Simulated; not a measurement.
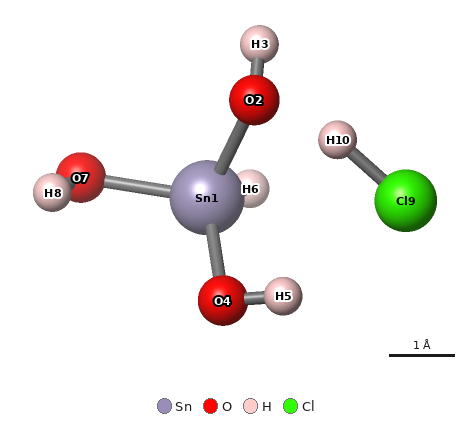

*The input geometry (ball-and-stick view, seen at a tilt; atoms are numbered from 1 in the order of the input). Sticks mark near contacts.*

Bond lengths as drawn: Cl–H 1.42 Å, H–O 0.98 to 0.99 Å, H–Sn 1.72 Å and O–Sn 1.98 to 2.08 Å.

Run report: SnH$_{5}$ClO$_{3}$, molecular dynamics (part 1 of 4)

SnH$_{5}$ClO$_{3}$, computed with RKS PBE/def2-SVP.

It belongs to a series of runs on one base structure; here: dynamics from the highest image of the converged band. Figures and captions count atoms from 1; the log counts them from 0 in places.

**Input file**
```yaml
crystal:
  periodic: [false, false, false]
  atoms:
    - { symbol: Sn, position_ang: [-0.293014, -0.081515, -0.091561] }
    - { symbol: O, position_ang: [-0.014578, -0.001824, 1.970905] }
    - { symbol: H, position_ang: [-0.795478, 0.3412, 2.450387] }
    - { symbol: O, position_ang: [1.532553, -0.535248, -0.716423] }
    - { symbol: H, position_ang: [2.123296, 0.102714, -0.246736] }
    - { symbol: H, position_ang: [-1.157645, 1.301782, -0.628548] }
    - { symbol: O, position_ang: [-1.454573, -1.657192, -0.445827] }
    - { symbol: H, position_ang: [-0.939286, -2.477212, -0.309705] }
    - { symbol: Cl, position_ang: [2.067222, 1.831077, 1.430839] }
    - { symbol: H, position_ang: [1.073602, 0.954219, 1.934368] }
basis:
  gaussian: { orbitals: def2-SVP }
hamiltonian:
  xc: pbe
md:
  timestep: 0.5
  n_steps: 200
  ensemble: nve
  temperature: 100.0
  initial_velocities: maxwell_boltzmann
  seed: 3109
```

Run on 4 threads of Arm Neoverse V2, 24 GiB of memory available, shared host.

Command:
```bash
dft run input.yaml --threads 4 --pin off --max-ram 5120MiB --backend cpu --events-out ev --progress --plain --runs-dir out
```

**Log**
```
Engine: dft, aarch64-unknown-linux-gnu
Functional definition: PBE
  parameter kappa = 0.804
  parameter beta = 0.06672455060314922
  exchange = pbe_x(kappa = kappa, mu = beta*pi^2/3)
  correlation = pbe_c(beta = beta)
1205 factors; their error is unknown
mean field evaluation 1: about -24541.3237 eV, gradient 9.4e1 eV
mean field evaluation 2: about -24423.9847 eV, gradient 2.4e2 eV
mean field evaluation 4: about -24555.1845 eV, gradient 3.3e1 eV
mean field evaluation 8: about -24557.2762 eV, gradient 4.4e-1 eV
mean field evaluation 16: about -24557.2408 eV, gradient 3.7e-5 eV
mean field -24557.24076487 eV, -902.4619526133 hartree, gradient 3.7e-5 eV, S^2 0.000000; 0 other end points of the search recorded, 0 dependent functions left out
the calculation of the forces begins
reference -24557.24080544 eV, -902.4619541044 hartree; 34, 34 occupied and 77, 77 virtual orbitals, 1205 factors
md step     0: t =     0.00 fs  T =   100.0 K  F+E_penalty+E_count = -24557.24076487 eV  E_kin = 0.103408 eV  conserved = -24557.13735687 eV  (27 SCF iters)
these checks for a lower state are left out or cut short: starts, cluster_reference, orbital_swaps, neighbouring_geometries, increment
1205 factors; their error is unknown
mean field -24557.23877384 eV, -902.4618794443 hartree, gradient 2.4e-5 eV, S^2 0.000000; 0 other end points of the search recorded, 0 dependent functions left out
the calculation of the forces begins
reference -24557.23881442 eV, -902.4618809355 hartree; 34, 34 occupied and 77, 77 virtual orbitals, 1205 factors
md step     1: t =     0.50 fs  T =    98.1 K  F+E_penalty+E_count = -24557.23877384 eV  E_kin = 0.101443 eV  conserved = -24557.13733132 eV  (29 SCF iters)
[... from here on the SCF iterations and repeated set-up lines of each step are left out, up to the last step ...]
md step     2: t =     1.00 fs  T =    93.4 K  F+E_penalty+E_count = -24557.23379483 eV  E_kin = 0.096543 eV  conserved = -24557.13725213 eV  (29 SCF iters)
md step     3: t =     1.50 fs  T =    87.0 K  F+E_penalty+E_count = -24557.22709893 eV  E_kin = 0.089947 eV  conserved = -24557.13715186 eV  (29 SCF iters)
md step     4: t =     2.00 fs  T =    80.5 K  F+E_penalty+E_count = -24557.22028192 eV  E_kin = 0.083213 eV  conserved = -24557.13706919 eV  (30 SCF iters)
md step     5: t =     2.50 fs  T =    75.1 K  F+E_penalty+E_count = -24557.21466315 eV  E_kin = 0.077632 eV  conserved = -24557.13703153 eV  (29 SCF iters)
md step     6: t =     3.00 fs  T =    71.4 K  F+E_penalty+E_count = -24557.21085291 eV  E_kin = 0.073808 eV  conserved = -24557.13704525 eV  (30 SCF iters)
md step     7: t =     3.50 fs  T =    69.2 K  F+E_penalty+E_count = -24557.20865155 eV  E_kin = 0.071557 eV  conserved = -24557.13709484 eV  (30 SCF iters)
md step     8: t =     4.00 fs  T =    67.8 K  F+E_penalty+E_count = -24557.20729123 eV  E_kin = 0.070140 eV  conserved = -24557.13715125 eV  (30 SCF iters)
md step     9: t =     4.50 fs  T =    66.4 K  F+E_penalty+E_count = -24557.20588853 eV  E_kin = 0.068703 eV  conserved = -24557.13718536 eV  (30 SCF iters)
md step    10: t =     5.00 fs  T =    64.5 K  F+E_penalty+E_count = -24557.20390429 eV  E_kin = 0.066725 eV  conserved = -24557.13717938 eV  (29 SCF iters)
md step    11: t =     5.50 fs  T =    62.2 K  F+E_penalty+E_count = -24557.20142262 eV  E_kin = 0.064288 eV  conserved = -24557.13713466 eV  (30 SCF iters)
md step    12: t =     6.00 fs  T =    60.0 K  F+E_penalty+E_count = -24557.19912697 eV  E_kin = 0.062054 eV  conserved = -24557.13707259 eV  (29 SCF iters)
md step    13: t =     6.50 fs  T =    58.9 K  F+E_penalty+E_count = -24557.19796332 eV  E_kin = 0.060937 eV  conserved = -24557.13702662 eV  (29 SCF iters)
md step    14: t =     7.00 fs  T =    59.6 K  F+E_penalty+E_count = -24557.19862039 eV  E_kin = 0.061594 eV  conserved = -24557.13702644 eV  (30 SCF iters)
md step    15: t =     7.50 fs  T =    61.9 K  F+E_penalty+E_count = -24557.20107444 eV  E_kin = 0.063993 eV  conserved = -24557.13708115 eV  (30 SCF iters)
md step    16: t =     8.00 fs  T =    65.1 K  F+E_penalty+E_count = -24557.20445377 eV  E_kin = 0.067282 eV  conserved = -24557.13717196 eV  (29 SCF iters)
md step    17: t =     8.50 fs  T =    67.8 K  F+E_penalty+E_count = -24557.20733111 eV  E_kin = 0.070071 eV  conserved = -24557.13726019 eV  (29 SCF iters)
md step    18: t =     9.00 fs  T =    68.7 K  F+E_penalty+E_count = -24557.20831997 eV  E_kin = 0.071013 eV  conserved = -24557.13730663 eV  (28 SCF iters)
md step    19: t =     9.50 fs  T =    67.1 K  F+E_penalty+E_count = -24557.20668025 eV  E_kin = 0.069389 eV  conserved = -24557.13729087 eV  (29 SCF iters)
md step    20: t =    10.00 fs  T =    63.3 K  F+E_penalty+E_count = -24557.20263652 eV  E_kin = 0.065416 eV  conserved = -24557.13722036 eV  (29 SCF iters)
md step    21: t =    10.50 fs  T =    58.2 K  F+E_penalty+E_count = -24557.19726611 eV  E_kin = 0.060141 eV  conserved = -24557.13712552 eV  (30 SCF iters)
md step    22: t =    11.00 fs  T =    53.2 K  F+E_penalty+E_count = -24557.19202699 eV  E_kin = 0.054981 eV  conserved = -24557.13704572 eV  (30 SCF iters)
md step    23: t =    11.50 fs  T =    49.5 K  F+E_penalty+E_count = -24557.18815212 eV  E_kin = 0.051141 eV  conserved = -24557.13701066 eV  (30 SCF iters)
md step    24: t =    12.00 fs  T =    47.5 K  F+E_penalty+E_count = -24557.18618507 eV  E_kin = 0.049156 eV  conserved = -24557.13702876 eV  (29 SCF iters)
md step    25: t =    12.50 fs  T =    47.1 K  F+E_penalty+E_count = -24557.18584161 eV  E_kin = 0.048756 eV  conserved = -24557.13708603 eV  (28 SCF iters)
md step    26: t =    13.00 fs  T =    47.5 K  F+E_penalty+E_count = -24557.18622337 eV  E_kin = 0.049069 eV  conserved = -24557.13715428 eV  (30 SCF iters)
md step    27: t =    13.50 fs  T =    47.4 K  F+E_penalty+E_count = -24557.18626155 eV  E_kin = 0.049059 eV  conserved = -24557.13720237 eV  (29 SCF iters)
md step    28: t =    14.00 fs  T =    46.4 K  F+E_penalty+E_count = -24557.18520284 eV  E_kin = 0.047994 eV  conserved = -24557.13720868 eV  (29 SCF iters)
md step    29: t =    14.50 fs  T =    44.3 K  F+E_penalty+E_count = -24557.18295127 eV  E_kin = 0.045783 eV  conserved = -24557.13716824 eV  (29 SCF iters)
md step    30: t =    15.00 fs  T =    41.6 K  F+E_penalty+E_count = -24557.18014326 eV  E_kin = 0.043048 eV  conserved = -24557.13709564 eV  (29 SCF iters)
md step    31: t =    15.50 fs  T =    39.5 K  F+E_penalty+E_count = -24557.17791356 eV  E_kin = 0.040892 eV  conserved = -24557.13702120 eV  (30 SCF iters)
md step    32: t =    16.00 fs  T =    39.1 K  F+E_penalty+E_count = -24557.17741969 eV  E_kin = 0.040441 eV  conserved = -24557.13697912 eV  (30 SCF iters)
md step    33: t =    16.50 fs  T =    40.9 K  F+E_penalty+E_count = -24557.17931067 eV  E_kin = 0.042319 eV  conserved = -24557.13699160 eV  (30 SCF iters)
md step    34: t =    17.00 fs  T =    44.8 K  F+E_penalty+E_count = -24557.18338829 eV  E_kin = 0.046332 eV  conserved = -24557.13705609 eV  (28 SCF iters)
md step    35: t =    17.50 fs  T =    49.8 K  F+E_penalty+E_count = -24557.18865094 eV  E_kin = 0.051506 eV  conserved = -24557.13714483 eV  (28 SCF iters)
md step    36: t =    18.00 fs  T =    54.6 K  F+E_penalty+E_count = -24557.19372323 eV  E_kin = 0.056505 eV  conserved = -24557.13721851 eV  (28 SCF iters)
md step    37: t =    18.50 fs  T =    58.2 K  F+E_penalty+E_count = -24557.19746135 eV  E_kin = 0.060215 eV  conserved = -24557.13724681 eV  (28 SCF iters)
md step    38: t =    19.00 fs  T =    60.1 K  F+E_penalty+E_count = -24557.19942274 eV  E_kin = 0.062199 eV  conserved = -24557.13722326 eV  (28 SCF iters)
md step    39: t =    19.50 fs  T =    60.7 K  F+E_penalty+E_count = -24557.19996758 eV  E_kin = 0.062800 eV  conserved = -24557.13716776 eV  (28 SCF iters)
md step    40: t =    20.00 fs  T =    60.8 K  F+E_penalty+E_count = -24557.19995890 eV  E_kin = 0.062844 eV  conserved = -24557.13711476 eV  (29 SCF iters)
md step    41: t =    20.50 fs  T =    61.1 K  F+E_penalty+E_count = -24557.20023687 eV  E_kin = 0.063142 eV  conserved = -24557.13709440 eV  (29 SCF iters)
md step    42: t =    21.00 fs  T =    61.9 K  F+E_penalty+E_count = -24557.20114568 eV  E_kin = 0.064026 eV  conserved = -24557.13711923 eV  (29 SCF iters)
md step    43: t =    21.50 fs  T =    63.0 K  F+E_penalty+E_count = -24557.20233557 eV  E_kin = 0.065156 eV  conserved = -24557.13717934 eV  (28 SCF iters)
md step    44: t =    22.00 fs  T =    63.5 K  F+E_penalty+E_count = -24557.20291434 eV  E_kin = 0.065666 eV  conserved = -24557.13724811 eV  (28 SCF iters)
md step    45: t =    22.50 fs  T =    62.4 K  F+E_penalty+E_count = -24557.20185747 eV  E_kin = 0.064563 eV  conserved = -24557.13729412 eV  (28 SCF iters)
md step    46: t =    23.00 fs  T =    59.2 K  F+E_penalty+E_count = -24557.19849336 eV  E_kin = 0.061200 eV  conserved = -24557.13729383 eV  (28 SCF iters)
md step    47: t =    23.50 fs  T =    53.8 K  F+E_penalty+E_count = -24557.19287170 eV  E_kin = 0.055632 eV  conserved = -24557.13723977 eV  (29 SCF iters)
md step    48: t =    24.00 fs  T =    47.1 K  F+E_penalty+E_count = -24557.18587642 eV  E_kin = 0.048732 eV  conserved = -24557.13714460 eV  (29 SCF iters)
md step    49: t =    24.50 fs  T =    40.6 K  F+E_penalty+E_count = -24557.17902033 eV  E_kin = 0.041981 eV  conserved = -24557.13703915 eV  (29 SCF iters)
md step    50: t =    25.00 fs  T =    35.8 K  F+E_penalty+E_count = -24557.17396033 eV  E_kin = 0.036998 eV  conserved = -24557.13696233 eV  (29 SCF iters)
md step    51: t =    25.50 fs  T =    33.8 K  F+E_penalty+E_count = -24557.17189388 eV  E_kin = 0.034949 eV  conserved = -24557.13694507 eV  (28 SCF iters)
md step    52: t =    26.00 fs  T =    34.9 K  F+E_penalty+E_count = -24557.17308723 eV  E_kin = 0.036093 eV  conserved = -24557.13699445 eV  (29 SCF iters)
md step    53: t =    26.50 fs  T =    38.4 K  F+E_penalty+E_count = -24557.17677327 eV  E_kin = 0.039685 eV  conserved = -24557.13708816 eV  (29 SCF iters)
md step    54: t =    27.00 fs  T =    42.9 K  F+E_penalty+E_count = -24557.18149870 eV  E_kin = 0.044314 eV  conserved = -24557.13718445 eV  (29 SCF iters)
md step    55: t =    27.50 fs  T =    46.9 K  F+E_penalty+E_count = -24557.18576417 eV  E_kin = 0.048521 eV  conserved = -24557.13724353 eV  (29 SCF iters)
md step    56: t =    28.00 fs  T =    49.7 K  F+E_penalty+E_count = -24557.18863302 eV  E_kin = 0.051385 eV  conserved = -24557.13724764 eV  (29 SCF iters)
md step    57: t =    28.50 fs  T =    51.1 K  F+E_penalty+E_count = -24557.19000521 eV  E_kin = 0.052797 eV  conserved = -24557.13720793 eV  (29 SCF iters)
md step    58: t =    29.00 fs  T =    51.5 K  F+E_penalty+E_count = -24557.19045079 eV  E_kin = 0.053296 eV  conserved = -24557.13715517 eV  (29 SCF iters)
md step    59: t =    29.50 fs  T =    51.9 K  F+E_penalty+E_count = -24557.19074295 eV  E_kin = 0.053622 eV  conserved = -24557.13712083 eV  (29 SCF iters)
md step    60: t =    30.00 fs  T =    52.5 K  F+E_penalty+E_count = -24557.19137277 eV  E_kin = 0.054251 eV  conserved = -24557.13712156 eV  (29 SCF iters)
md step    61: t =    30.50 fs  T =    53.3 K  F+E_penalty+E_count = -24557.19229160 eV  E_kin = 0.055139 eV  conserved = -24557.13715304 eV  (29 SCF iters)
md step    62: t =    31.00 fs  T =    53.9 K  F+E_penalty+E_count = -24557.19297167 eV  E_kin = 0.055775 eV  conserved = -24557.13719660 eV  (29 SCF iters)
md step    63: t =    31.50 fs  T =    53.6 K  F+E_penalty+E_count = -24557.19269957 eV  E_kin = 0.055471 eV  conserved = -24557.13722848 eV  (30 SCF iters)
md step    64: t =    32.00 fs  T =    51.9 K  F+E_penalty+E_count = -24557.19094214 eV  E_kin = 0.053710 eV  conserved = -24557.13723205 eV  (29 SCF iters)
md step    65: t =    32.50 fs  T =    48.8 K  F+E_penalty+E_count = -24557.18761879 eV  E_kin = 0.050417 eV  conserved = -24557.13720150 eV  (30 SCF iters)
md step    66: t =    33.00 fs  T =    44.5 K  F+E_penalty+E_count = -24557.18319108 eV  E_kin = 0.046046 eV  conserved = -24557.13714463 eV  (29 SCF iters)
md step    67: t =    33.50 fs  T =    40.1 K  F+E_penalty+E_count = -24557.17853676 eV  E_kin = 0.041456 eV  conserved = -24557.13708060 eV  (30 SCF iters)
md step    68: t =    34.00 fs  T =    36.4 K  F+E_penalty+E_count = -24557.17464747 eV  E_kin = 0.037614 eV  conserved = -24557.13703306 eV  (31 SCF iters)
md step    69: t =    34.50 fs  T =    34.1 K  F+E_penalty+E_count = -24557.17225600 eV  E_kin = 0.035235 eV  conserved = -24557.13702114 eV  (30 SCF iters)
md step    70: t =    35.00 fs  T =    33.4 K  F+E_penalty+E_count = -24557.17154233 eV  E_kin = 0.034493 eV  conserved = -24557.13704938 eV  (30 SCF iters)
md step    71: t =    35.50 fs  T =    33.8 K  F+E_penalty+E_count = -24557.17206733 eV  E_kin = 0.034964 eV  conserved = -24557.13710364 eV  (30 SCF iters)
md step    72: t =    36.00 fs  T =    34.7 K  F+E_penalty+E_count = -24557.17299455 eV  E_kin = 0.035838 eV  conserved = -24557.13715636 eV  (30 SCF iters)
md step    73: t =    36.50 fs  T =    35.1 K  F+E_penalty+E_count = -24557.17351439 eV  E_kin = 0.036334 eV  conserved = -24557.13718052 eV  (31 SCF iters)
md step    74: t =    37.00 fs  T =    34.9 K  F+E_penalty+E_count = -24557.17325631 eV  E_kin = 0.036092 eV  conserved = -24557.13716462 eV  (30 SCF iters)
md step    75: t =    37.50 fs  T =    34.2 K  F+E_penalty+E_count = -24557.17246343 eV  E_kin = 0.035344 eV  conserved = -24557.13711908 eV  (30 SCF iters)
md step    76: t =    38.00 fs  T =    33.6 K  F+E_penalty+E_count = -24557.17183422 eV  E_kin = 0.034765 eV  conserved = -24557.13706951 eV  (30 SCF iters)
md step    77: t =    38.50 fs  T =    33.9 K  F+E_penalty+E_count = -24557.17213216 eV  E_kin = 0.035090 eV  conserved = -24557.13704174 eV  (30 SCF iters)
md step    78: t =    39.00 fs  T =    35.5 K  F+E_penalty+E_count = -24557.17378923 eV  E_kin = 0.036741 eV  conserved = -24557.13704818 eV  (28 SCF iters)
md step    79: t =    39.50 fs  T =    38.3 K  F+E_penalty+E_count = -24557.17670847 eV  E_kin = 0.039624 eV  conserved = -24557.13708432 eV  (30 SCF iters)
md step    80: t =    40.00 fs  T =    41.8 K  F+E_penalty+E_count = -24557.18033084 eV  E_kin = 0.043197 eV  conserved = -24557.13713351 eV  (30 SCF iters)
md step    81: t =    40.50 fs  T =    45.2 K  F+E_penalty+E_count = -24557.18388954 eV  E_kin = 0.046713 eV  conserved = -24557.13717698 eV  (30 SCF iters)
md step    82: t =    41.00 fs  T =    47.9 K  F+E_penalty+E_count = -24557.18670439 eV  E_kin = 0.049503 eV  conserved = -24557.13720169 eV  (30 SCF iters)
md step    83: t =    41.50 fs  T =    49.5 K  F+E_penalty+E_count = -24557.18839181 eV  E_kin = 0.051189 eV  conserved = -24557.13720322 eV  (30 SCF iters)
md step    84: t =    42.00 fs  T =    50.0 K  F+E_penalty+E_count = -24557.18893376 eV  E_kin = 0.051747 eV  conserved = -24557.13718653 eV  (30 SCF iters)
md step    85: t =    42.50 fs  T =    49.7 K  F+E_penalty+E_count = -24557.18860486 eV  E_kin = 0.051443 eV  conserved = -24557.13716215 eV  (30 SCF iters)
md step    86: t =    43.00 fs  T =    49.0 K  F+E_penalty+E_count = -24557.18780589 eV  E_kin = 0.050663 eV  conserved = -24557.13714273 eV  (30 SCF iters)
md step    87: t =    43.50 fs  T =    48.1 K  F+E_penalty+E_count = -24557.18686484 eV  E_kin = 0.049727 eV  conserved = -24557.13713752 eV  (30 SCF iters)
md step    88: t =    44.00 fs  T =    47.1 K  F+E_penalty+E_count = -24557.18588161 eV  E_kin = 0.048731 eV  conserved = -24557.13715056 eV  (30 SCF iters)
md step    89: t =    44.50 fs  T =    45.9 K  F+E_penalty+E_count = -24557.18467393 eV  E_kin = 0.047498 eV  conserved = -24557.13717579 eV  (29 SCF iters)
md step    90: t =    45.00 fs  T =    44.2 K  F+E_penalty+E_count = -24557.18287388 eV  E_kin = 0.045675 eV  conserved = -24557.13719841 eV  (29 SCF iters)
md step    91: t =    45.50 fs  T =    41.5 K  F+E_penalty+E_count = -24557.18015565 eV  E_kin = 0.042954 eV  conserved = -24557.13720135 eV  (29 SCF iters)
md step    92: t =    46.00 fs  T =    38.0 K  F+E_penalty+E_count = -24557.17649486 eV  E_kin = 0.039320 eV  conserved = -24557.13717530 eV  (30 SCF iters)
md step    93: t =    46.50 fs  T =    34.0 K  F+E_penalty+E_count = -24557.17230703 eV  E_kin = 0.035181 eV  conserved = -24557.13712594 eV  (30 SCF iters)
md step    94: t =    47.00 fs  T =    30.3 K  F+E_penalty+E_count = -24557.16835820 eV  E_kin = 0.031286 eV  conserved = -24557.13707226 eV  (30 SCF iters)
md step    95: t =    47.50 fs  T =    27.5 K  F+E_penalty+E_count = -24557.16547655 eV  E_kin = 0.028440 eV  conserved = -24557.13703609 eV  (28 SCF iters)
md step    96: t =    48.00 fs  T =    26.3 K  F+E_penalty+E_count = -24557.16422154 eV  E_kin = 0.027191 eV  conserved = -24557.13703019 eV  (30 SCF iters)
md step    97: t =    48.50 fs  T =    26.7 K  F+E_penalty+E_count = -24557.16468690 eV  E_kin = 0.027634 eV  conserved = -24557.13705304 eV  (28 SCF iters)
md step    98: t =    49.00 fs  T =    28.5 K  F+E_penalty+E_count = -24557.16651796 eV  E_kin = 0.029425 eV  conserved = -24557.13709273 eV  (30 SCF iters)
md step    99: t =    49.50 fs  T =    30.9 K  F+E_penalty+E_count = -24557.16909539 eV  E_kin = 0.031962 eV  conserved = -24557.13713381 eV  (30 SCF iters)
md step   100: t =    50.00 fs  T =    33.5 K  F+E_penalty+E_count = -24557.17177270 eV  E_kin = 0.034608 eV  conserved = -24557.13716466 eV  (30 SCF iters)
md step   101: t =    50.50 fs  T =    35.7 K  F+E_penalty+E_count = -24557.17405982 eV  E_kin = 0.036880 eV  conserved = -24557.13718018 eV  (30 SCF iters)
md step   102: t =    51.00 fs  T =    37.3 K  F+E_penalty+E_count = -24557.17570291 eV  E_kin = 0.038521 eV  conserved = -24557.13718198 eV  (30 SCF iters)
md step   103: t =    51.50 fs  T =    38.2 K  F+E_penalty+E_count = -24557.17666282 eV  E_kin = 0.039487 eV  conserved = -24557.13717533 eV  (29 SCF iters)
md step   104: t =    52.00 fs  T =    38.6 K  F+E_penalty+E_count = -24557.17703362 eV  E_kin = 0.039867 eV  conserved = -24557.13716617 eV  (29 SCF iters)
md step   105: t =    52.50 fs  T =    38.5 K  F+E_penalty+E_count = -24557.17694799 eV  E_kin = 0.039789 eV  conserved = -24557.13715920 eV  (29 SCF iters)
```

Timing: the PBE/def2-SVP dynamics run behind this (10 atoms in its input) took 3.4 min of wall time on 4 threads of Arm Neoverse V2. The machine was shared with other jobs. The program was a development build.
